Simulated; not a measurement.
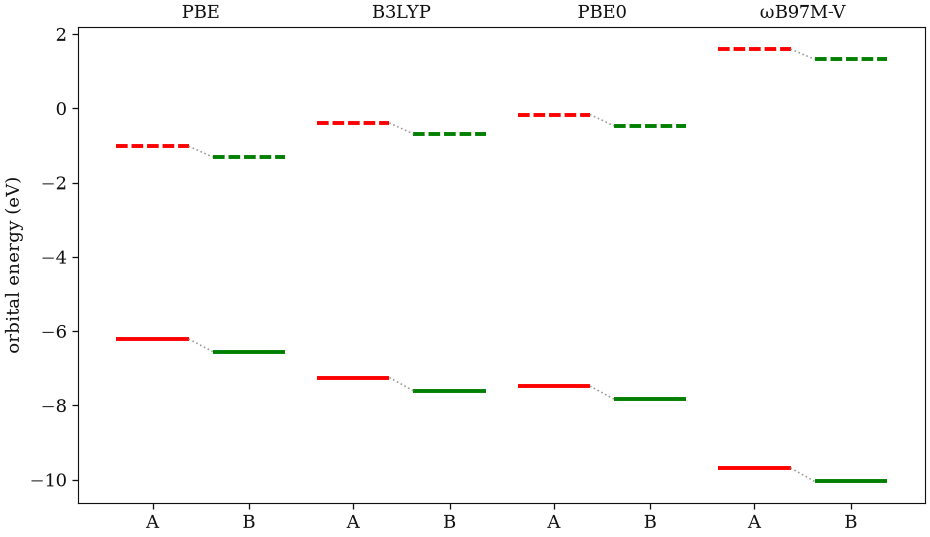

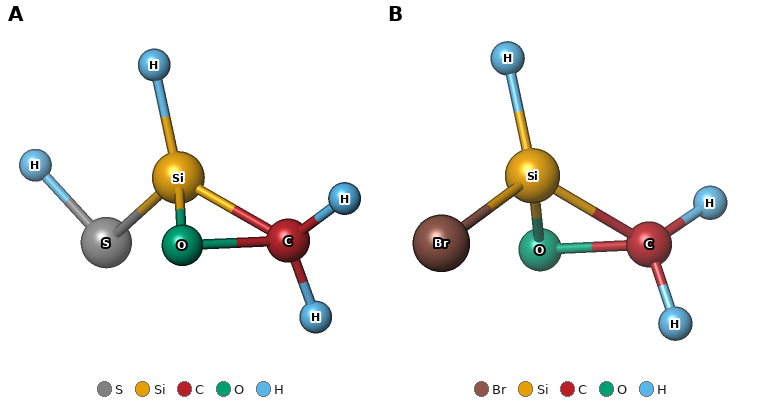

One change: A, CH₄OSSi (SMILES S[Si@@H]1CO1), becomes B, CH₃BrOSi (SMILES Br[Si@H]1CO1). SH on Si is replaced by Br. HOMO (solid) and LUMO (dashed) computed in def2-TZVPP at PBE0-D4/def2-TZVP geometries, both minima by their frequencies, gas phase. Empty levels above zero depend strongly on the basis.

> What does the change do to HOMO and LUMO?

PBE: the HOMO falls by 0.34 eV, the LUMO falls by 0.29 eV, and the separation goes from 5.19 to 5.24 eV. B3LYP: the HOMO falls by 0.36 eV, the LUMO falls by 0.30 eV, and the separation goes from 6.86 to 6.92 eV. PBE0: the HOMO falls by 0.35 eV, the LUMO falls by 0.31 eV, and the separation goes from 7.31 to 7.36 eV. ωB97M-V: the HOMO falls by 0.36 eV, the LUMO falls by 0.28 eV, and the separation goes from 11.28 to 11.37 eV.

> Do the functionals agree on the effect?

They agree on the direction for both levels; the HOMO shift lies between −0.36 and −0.34 eV and the LUMO shift between −0.31 and −0.28 eV, while the separations themselves differ by up to 6.1 eV between functionals.
